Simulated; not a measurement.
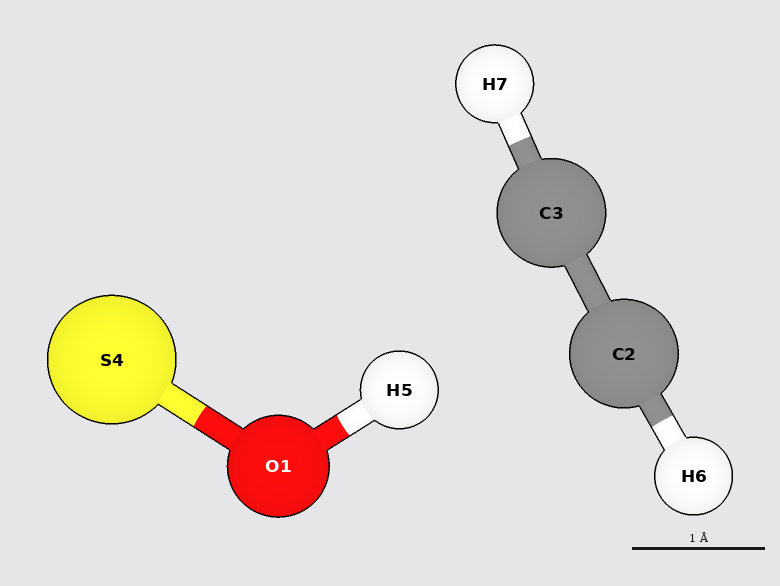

The atoms are numbered. Charge +1, singlet. The computed structure is the end point of a PBE0-D4/def2-TZVP optimisation. No frequency run is at hand to confirm it as a minimum.

> What is the geometry at C3?

C3 has 2 neighbours (C2 at 1.20, H7 at 1.07 Å); the arrangement is linear.

> Describe the coordination of atom 1.

O1 has 2 neighbours (S4 at 1.51, H5 at 1.09 Å); the arrangement is bent.

> How are the neighbours of atom 2 arranged?

C2 has 2 neighbours (C3 at 1.20, H6 at 1.07 Å); the arrangement is linear.

Cost: a run of the PBE0-D4/def2-TZVP calculation behind this (7 atoms in its input) took 90 s on 2 threads of Arm Neoverse V2. The host was shared, so the time is rough. The program was a development build.
